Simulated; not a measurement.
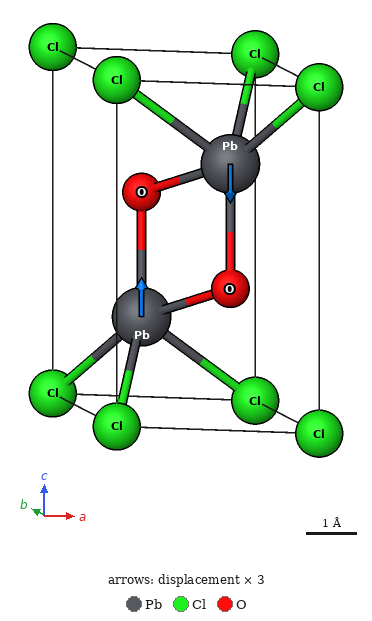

A relaxation of a crystal of Pb2ClO2 (built on the EuMn2P2 type) (coarse preliminary run). The starting structure is drawn; blue arrows show the displacements (the part carried along by the change of the cell is left out), magnified 3 times.

The picture is a ball-and-stick view of the cell of the calculation, seen from a free direction.

Case: EuMn2P2 type (P-3m1, No. 164).

The calculation used DFT PBE, scalar-relativistic, plane waves, PAW.

The input:
```yaml
crystal:
  lattice:
    - [4.1482046785, 0.0, 0.0]
    - [-2.0741023393, 3.5924506317, 0.0]
    - [0.0, 0.0, 7.0428389124]
  atoms:
    - { symbol: Pb, position: [0.3333333333, 0.6666666667, 0.26] }
    - { symbol: Pb, position: [0.6666666667, 0.3333333333, 0.74] }
    - { symbol: Cl, position: [0.0, 0.0, 0.0] }
    - { symbol: O, position: [0.3333333333, 0.6666666667, 0.62] }
    - { symbol: O, position: [0.6666666667, 0.3333333333, 0.38] }
basis:
  ecutwfc: 420
kpoints:
  mp_grid: { grid: [6, 6, 4] }
hamiltonian:
  xc: pbe
scf:
  occupations: { method: gaussian, width: 0.1 }
  lower_state_search: "off"
output:
  forces: true
  stress: true
  eigenvalues: true
relax:
  adjacent_minimum: "off"
  f_tol: 0.04
  max_steps: 70
  cell: { stress_tol: 0.4 }
```

Command:
```bash
dft run input.yaml --threads 1 --pin off --max-ram 2560MiB --backend cpu --events-out ev --progress --plain --runs-dir out
```

### Which element moves most?

Lead: up to 0.27 Å, against 0.01 Å for oxygen.

### Describe the change and its energy.

The energy falls by 147 meV per atom in 4 accepted moves (5 points after the start). The largest force component goes from 2.5 to 0.013 eV/Å. Pressure: −2.79 GPa at the start and −0.05 GPa at the end. At 1 point the geometry stayed and the basis and grid were re-selected for the new cell (energy shift of 0.6 meV per atom at most each time). The largest moves relative to the cell, 0.27 Å, are those of Pb1 and Pb2. Pb2 goes along −c. By element the largest moves are Pb 0.27 Å, O 0.01 Å. Cl stays in place. The drawn cell changes as follows: a = b 4.148 → 4.050 Å (−2.4 %), c 7.043 → 7.346 Å (+4.3 %); the volume changes by −0.6 %. Some distances before and after: Pb1–Cl3 3.015 → 3.199 Å, Pb1–O4 2.535 → 2.377 Å, Pb1–O5 2.540 → 2.414 Å. Among the angles between lasting bonds that change: O4–Pb1–O5 70.6° → 75.6°, Pb1–O5–Pb2 109.4° → 104.4°, Pb1–O5–Pb1 109.5° → 114.0°. The space group stays P-3m1 (No. 164). Cost: 33 s on 1 thread of Arm Neoverse V1, on a shared host, peak memory 0.39 GiB.

Limits of the set-up: an odd number of electrons was run without spin polarisation, which fails if the electron would localise.
